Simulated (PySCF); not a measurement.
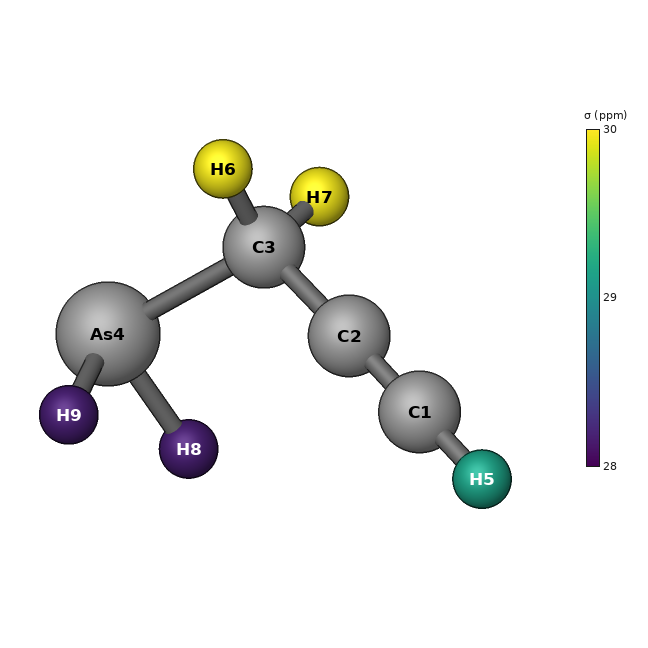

Atoms are coloured by their isotropic NMR shieldings (H only, the others grey). The computed structure is the end point of a PBE0-D3(BJ)/def2-SVP optimisation. No frequency run is at hand to confirm it as a minimum. Level of theory: GIAO HF/pcSseg-2 NMR shielding, non-relativistic, gas phase (PySCF 2.14.0).

List the isotropic NMR shieldings of the H atoms.

```json
{"atom": "H5", "σ (ppm)": "29.15"}
{"atom": "H6", "σ (ppm)": "29.96"}
{"atom": "H7", "σ (ppm)": "29.96"}
{"atom": "H8", "σ (ppm)": "28.17"}
{"atom": "H9", "σ (ppm)": "28.17"}
```

Time and hardware: the HF/pcSseg-2 NMR shielding run behind this (9 atoms in its input) took 14 s on one thread (processor not recorded).
